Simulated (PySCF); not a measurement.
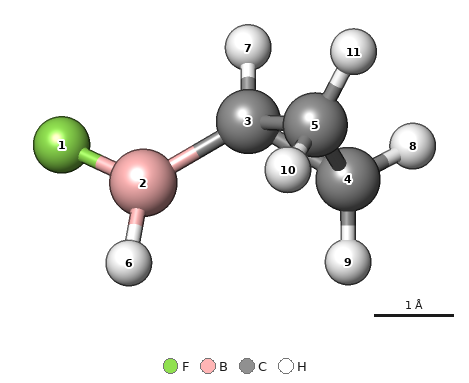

The input geometry (ball-and-stick view, seen at a tilt; atoms are numbered from 1 in the order of the input). Bond lengths as drawn: B–C 1.56 Å, B–F 1.34 Å, B–H 1.17 Å, C–C 1.46 to 1.51 Å and C–H 1.06 to 1.09 Å.

## Geometry relaxation, with input and output: C3H6BF

- system: C3H6BF, SMILES FBC1CC1
- method: PBE0-D3(BJ)/def2-SVP geometry optimisation, gas phase (PySCF 2.14.0)

## The input
```
{"job": {"xc": "PBE0", "basis": "def2-SVP", "d3": "d3bj", "grid": 1, "shake": 0.01, "kind": "geom"}, "charge": 0, "multiplicity": 1}
F      2.454180    -0.493180     1.240230
B      1.546030    -0.429380     0.251640
C      0.105520     0.091220     0.536470
C     -1.037280    -0.500070    -0.183300
C     -0.641850     0.866750    -0.523150
H      1.921070    -0.788280    -0.800150
H     -0.071500     0.403000     1.563790
H     -1.957850    -0.636920     0.389520
H     -0.882040    -1.281600    -0.876240
H     -0.152250     1.039830    -1.449170
H     -1.245920     1.702790    -0.165310
```

The first line tells a small driver script what to run in PySCF; the rest is the geometry in Å.

Machine: 1 CPU thread, shared host.

Run as:
```bash
OMP_NUM_THREADS=1 python <driver script> task.json out
```

## Output
```
step   0  E = -242.19620005  max force = 0.034106
step   1  E = -242.20046907  max force = 0.006209
step   2  E = -242.20082133  max force = 0.002329
step   3  E = -242.20086726  max force = 0.001195
step   4  E = -242.20089256  max force = 0.001119
step   5  E = -242.20092481  max force = 0.001599
step   6  E = -242.20097291  max force = 0.001285
step   7  E = -242.20099160  max force = 0.001025
step   8  E = -242.20102289  max force = 0.000522
step   9  E = -242.20102746  max force = 0.000297
optimisation converged
```

## Trajectory as extended XYZ (Å, eV, eV/Å), 10 frames, from step=0 to step=9
```
11
Properties=species:S:1:pos:R:3:forces:R:3 step=0 energy=-6590.49429
F     2.4542   -0.4932    1.2402   -0.5174   0.0783  -0.4192
B     1.5460   -0.4294    0.2516   -0.2283   0.4410   1.3372
C     0.1055    0.0912    0.5365    1.7538   0.0827   0.6439
C    -1.0373   -0.5001   -0.1833   -1.5980   0.1032   0.5700
C    -0.6419    0.8668   -0.5232   -0.3489   0.3604   0.6825
H     1.9211   -0.7883   -0.8002    0.2188  -0.3113  -0.9941
H    -0.0715    0.4030    1.5638   -0.1249   0.0688   0.2457
H    -1.9579   -0.6369    0.3895   -0.0366   0.0103   0.0532
H    -0.8820   -1.2816   -0.8762    0.3816  -1.0418  -1.0284
H    -0.1522    1.0398   -1.4492    0.5626   0.2109  -1.0723
H    -1.2459    1.7028   -0.1653   -0.0627  -0.0024  -0.0186
11
Properties=species:S:1:pos:R:3:forces:R:3 step=1 energy=-6590.61046
F     2.5797   -0.0725    1.0111    0.0811  -0.0814   0.1802
B     1.5679   -0.2887    0.1840    0.1251   0.2239  -0.3193
C     0.1305    0.0616    0.5885   -0.1366  -0.1300   0.1030
C    -1.0434   -0.6056   -0.1089    0.1099  -0.1188  -0.1830
C    -0.6950    0.7822   -0.4746    0.1211   0.0401  -0.1656
H     1.8665   -0.6737   -0.9337   -0.1211  -0.0834   0.0859
H    -0.0472    0.3809    1.6201   -0.0054   0.0150   0.0155
H    -1.9364   -0.7742    0.4929   -0.0805   0.0069   0.0835
H    -0.8412   -1.4090   -0.8294    0.0471   0.1186   0.0987
H    -0.2099    0.9675   -1.4415   -0.1170  -0.0288   0.0879
H    -1.3327    1.5975   -0.1277   -0.0237   0.0378   0.0130
11
Properties=species:S:1:pos:R:3:forces:R:3 step=2 energy=-6590.62004
F     2.5832   -0.1151    1.0206   -0.0107   0.0178   0.0144
B     1.5686   -0.2700    0.1787    0.0294  -0.1198   0.0294
C     0.1307    0.0820    0.5916    0.0392   0.0496  -0.0253
C    -1.0259   -0.6036   -0.1131   -0.0702  -0.0377   0.0254
C    -0.7026    0.7911   -0.4762    0.0306  -0.0166  -0.0411
H     1.8385   -0.7003   -0.9263   -0.0308   0.0522  -0.0073
H    -0.0515    0.3997    1.6236   -0.0046   0.0077  -0.0141
H    -1.9196   -0.7893    0.4886    0.0105   0.0001   0.0052
H    -0.7985   -1.3998   -0.8283    0.0296   0.0251   0.0082
H    -0.2303    0.9724   -1.4462   -0.0131   0.0379   0.0101
H    -1.3539    1.5987   -0.1323   -0.0101  -0.0165  -0.0048
11
Properties=species:S:1:pos:R:3:forces:R:3 step=3 energy=-6590.62129
F     2.5795   -0.1234    1.0277   -0.0087  -0.0151  -0.0101
B     1.5675   -0.2756    0.1818    0.0124  -0.0235   0.0508
C     0.1308    0.0851    0.5914    0.0226   0.0498  -0.0338
C    -1.0236   -0.6037   -0.1135   -0.0614  -0.0145   0.0173
C    -0.7020    0.7911   -0.4798    0.0214  -0.0258   0.0098
H     1.8338   -0.6959   -0.9270   -0.0020   0.0200  -0.0059
H    -0.0540    0.4045    1.6221    0.0010   0.0098  -0.0056
H    -1.9172   -0.7904    0.4883    0.0090   0.0004  -0.0105
H    -0.7894   -1.4002   -0.8250    0.0158   0.0005  -0.0092
H    -0.2290    0.9787   -1.4477   -0.0033   0.0092  -0.0101
H    -1.3576    1.5958   -0.1376   -0.0066  -0.0108   0.0073
11
Properties=species:S:1:pos:R:3:forces:R:3 step=4 energy=-6590.62198
F     2.5801   -0.1476    1.0400   -0.0485  -0.0186   0.0075
B     1.5662   -0.2792    0.1930    0.0082   0.0216  -0.0132
C     0.1294    0.0932    0.5916    0.0265   0.0575   0.0019
C    -1.0199   -0.6036   -0.1159   -0.0163   0.0003   0.0015
C    -0.7016    0.7910   -0.4861    0.0098  -0.0230   0.0394
H     1.8276   -0.6856   -0.9213    0.0203  -0.0108  -0.0164
H    -0.0617    0.4167    1.6196   -0.0055   0.0085   0.0066
H    -1.9151   -0.7924    0.4821    0.0001  -0.0060  -0.0106
H    -0.7736   -1.4007   -0.8223   -0.0022  -0.0143  -0.0147
H    -0.2276    0.9835   -1.4524    0.0075  -0.0138  -0.0141
H    -1.3651    1.5907   -0.1475    0.0001  -0.0014   0.0120
11
Properties=species:S:1:pos:R:3:forces:R:3 step=5 energy=-6590.62286
F     2.5601   -0.1824    1.0729    0.0106  -0.0457  -0.0182
B     1.5643   -0.2840    0.2018   -0.0437   0.0822   0.0342
C     0.1297    0.1069    0.5893   -0.0141   0.0369  -0.0500
C    -1.0134   -0.6029   -0.1200    0.0253   0.0162  -0.0084
C    -0.7013    0.7918   -0.4944   -0.0186  -0.0131   0.0443
H     1.8329   -0.6746   -0.9165    0.0449  -0.0226   0.0043
H    -0.0678    0.4357    1.6144    0.0060  -0.0055   0.0105
H    -1.9097   -0.7961    0.4741   -0.0117  -0.0146  -0.0054
H    -0.7526   -1.4002   -0.8210   -0.0238  -0.0207  -0.0097
H    -0.2294    0.9868   -1.4613    0.0189  -0.0206  -0.0052
H    -1.3741    1.5849   -0.1586    0.0061   0.0075   0.0036
11
Properties=species:S:1:pos:R:3:forces:R:3 step=6 energy=-6590.62417
F     2.5394   -0.2292    1.1116    0.0162  -0.0344  -0.0191
B     1.5626   -0.2856    0.2165   -0.0587   0.0508   0.0182
C     0.1278    0.1219    0.5853   -0.0238   0.0296  -0.0459
C    -1.0086   -0.6009   -0.1265    0.0661   0.0181  -0.0193
C    -0.7006    0.7936   -0.5053   -0.0447   0.0033   0.0438
H     1.8472   -0.6607   -0.9037    0.0403  -0.0145   0.0137
H    -0.0782    0.4544    1.6075    0.0099  -0.0143   0.0138
H    -1.9069   -0.7986    0.4629   -0.0074  -0.0108   0.0004
H    -0.7356   -1.3997   -0.8216   -0.0315  -0.0173  -0.0026
H    -0.2269    0.9888   -1.4715    0.0234  -0.0250   0.0045
H    -1.3816    1.5817   -0.1743    0.0103   0.0145  -0.0074
11
Properties=species:S:1:pos:R:3:forces:R:3 step=7 energy=-6590.62468
F     2.4999   -0.3160    1.1674    0.0497   0.0084   0.0176
B     1.5553   -0.2922    0.2390   -0.0268  -0.0106  -0.0275
C     0.1241    0.1470    0.5796   -0.0158   0.0106  -0.0208
C    -1.0007   -0.5933   -0.1383    0.0511   0.0024  -0.0019
C    -0.6979    0.8015   -0.5201   -0.0527   0.0040   0.0053
H     1.8718   -0.6430   -0.8811   -0.0038   0.0019   0.0107
H    -0.0931    0.4799    1.5997    0.0043  -0.0269   0.0059
H    -1.9018   -0.7989    0.4444   -0.0030   0.0000   0.0098
H    -0.7142   -1.3947   -0.8257   -0.0286   0.0012   0.0045
H    -0.2173    0.9889   -1.4846    0.0201   0.0004   0.0196
H    -1.3874    1.5867   -0.1996    0.0054   0.0086  -0.0233
11
Properties=species:S:1:pos:R:3:forces:R:3 step=8 energy=-6590.62553
F     2.5242   -0.2708    1.1334   -0.0003   0.0035   0.0120
B     1.5590   -0.2872    0.2249   -0.0001  -0.0268  -0.0110
C     0.1254    0.1321    0.5823    0.0016   0.0070  -0.0100
C    -1.0075   -0.5957   -0.1319    0.0230  -0.0064  -0.0060
C    -0.6997    0.7989   -0.5101   -0.0254   0.0058   0.0015
H     1.8632   -0.6538   -0.8936   -0.0101   0.0100   0.0029
H    -0.0837    0.4597    1.6059    0.0041  -0.0121   0.0013
H    -1.9067   -0.7963    0.4558    0.0045   0.0059   0.0069
H    -0.7364   -1.3965   -0.8262   -0.0074   0.0053   0.0051
H    -0.2186    0.9859   -1.4744    0.0075   0.0023   0.0100
H    -1.3806    1.5897   -0.1854    0.0027   0.0056  -0.0128
11
Properties=species:S:1:pos:R:3:forces:R:3 step=9 energy=-6590.62565
F     2.5219   -0.2785    1.1356   -0.0026  -0.0004   0.0006
B     1.5584   -0.2902    0.2248    0.0023  -0.0135  -0.0008
C     0.1258    0.1323    0.5817   -0.0014   0.0079  -0.0063
C    -1.0079   -0.5939   -0.1323    0.0145  -0.0055  -0.0081
C    -0.6990    0.8005   -0.5102   -0.0153   0.0026   0.0086
H     1.8626   -0.6533   -0.8945   -0.0042   0.0043   0.0005
H    -0.0827    0.4577    1.6060    0.0024  -0.0064   0.0026
H    -1.9066   -0.7936    0.4565    0.0020   0.0057   0.0046
H    -0.7386   -1.3950   -0.8266   -0.0053   0.0014   0.0008
H    -0.2162    0.9875   -1.4736    0.0052  -0.0005   0.0041
H    -1.3792    1.5923   -0.1867    0.0023   0.0043  -0.0065
```

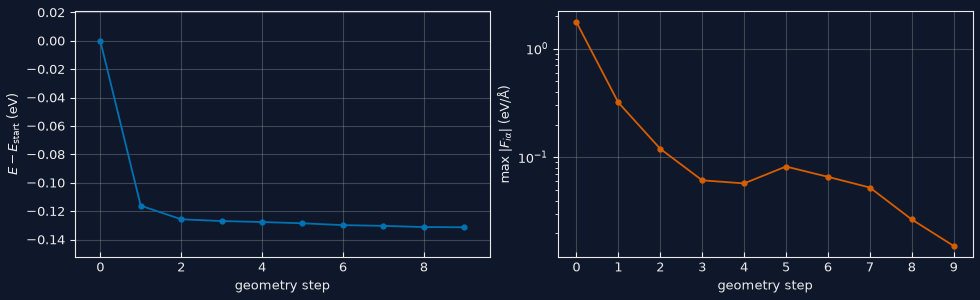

Progress of the relaxation, step by step (steps are counted from 0).

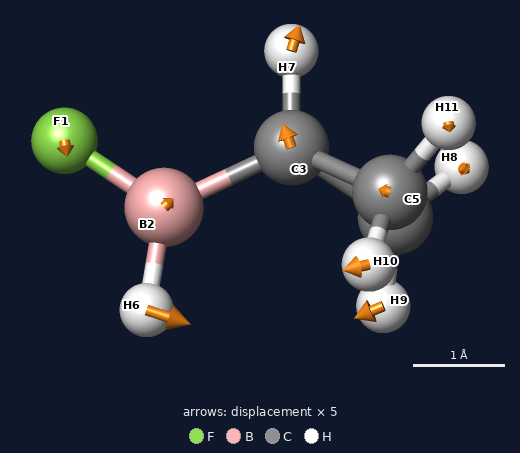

The starting structure with the displacements as orange arrows, magnified 5 times (ball-and-stick view, seen at a tilt). The two geometries are laid on each other by the best rigid fit. The largest move after the best rigid fit is that of H6, 0.10 Å. Largest moves by element: H 0.10 Å, C 0.06 Å, F 0.04 Å, B 0.03 Å. Distances before and after: C3–C4 1.474 → 1.524 Å, B2–H6 1.173 → 1.215 Å, C4–H9 1.056 → 1.094 Å, B2–C3 1.558 → 1.536 Å. Among the angles that change: B2–C3–H7 114.8° → 118.5°, C3–C4–H9 120.2° → 117.6°, B2–C3–C4 119.6° → 117.0°. After 9 geometry steps the energy has fallen by 0.131 eV. Largest force component: 1.8 eV/Å at the start, 0.015 eV/Å at the end. (Atoms are counted from 1 in the order of the input.)

## Summary

```tsv
quantity	value
outcome	converged
total energy	−242.201027 hartree
dipole moment	1.70 D
point group	Cs
wall time	29 s
peak memory	0.41 GiB
```

Hardware: one thread of Arm Neoverse V1. The machine was shared with other jobs.
